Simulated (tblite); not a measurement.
**C₆H₁₀O₂: nudged elastic band**

- system: C₆H₁₀O₂, SMILES CC(C)=C(C)C(=O)O
- method: GFN2-xTB climbing-image nudged elastic band, gas phase (tblite 0.8.0)

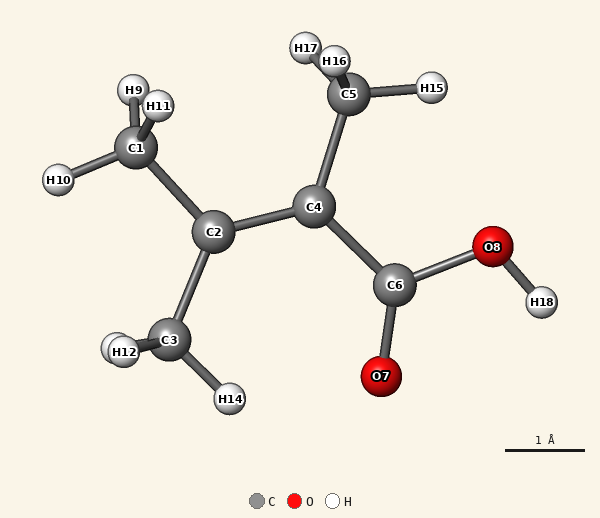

The input geometry (ball-and-stick view, seen at a tilt; atoms are numbered from 1 in the order of the input).

### Input
```
{"job": {"kind": "neb", "xc": "GFN2-xTB", "basis": "xTB", "atoms": [4, 3, 5, 7], "turn": 180}, "charge": 0, "multiplicity": 1}
C     -0.856754     0.741167     1.636195
C     -0.677355    -0.038437     0.368167
C     -1.849365    -0.877213    -0.014100
C      0.483110     0.052254    -0.313569
C      1.598183     0.925309     0.197053
C      0.737210    -0.695219    -1.553744
O     -0.073060    -1.295140    -2.225242
O      2.033431    -0.673313    -1.933716
H     -0.713625     1.806464     1.458672
H     -1.850462     0.588065     2.047517
H     -0.120465     0.436089     2.379705
H     -2.176880    -1.462198     0.845111
H     -2.674629    -0.226036    -0.304082
H     -1.626684    -1.537280    -0.844039
H      2.453108     0.887755    -0.468212
H      1.916110     0.599453     1.186880
H      1.264136     1.959277     0.277711
H      2.125233    -1.184680    -2.751964
```

The first line tells a small driver script what to run in tblite; the rest is the geometry in Å.

Launch command:
```bash
OMP_NUM_THREADS=1 python <driver script> task.json out
```

### What the program printed
```
image   E - E0 / eV
  0      -0.0000
  1       0.0246
  2       0.1000
  3       0.1540
  4       0.1431
  5       0.0904
  6       0.0611
  7       0.0576
  8       0.0435
```

### Summary

- outcome: converged
- forward barrier: 0.154 eV
- hardware: 1 CPU thread, shared host
- wall time: 3.2 s
- peak memory: 0.19 GiB

Hardware: one thread of Arm Neoverse V2. The machine was shared with other jobs.
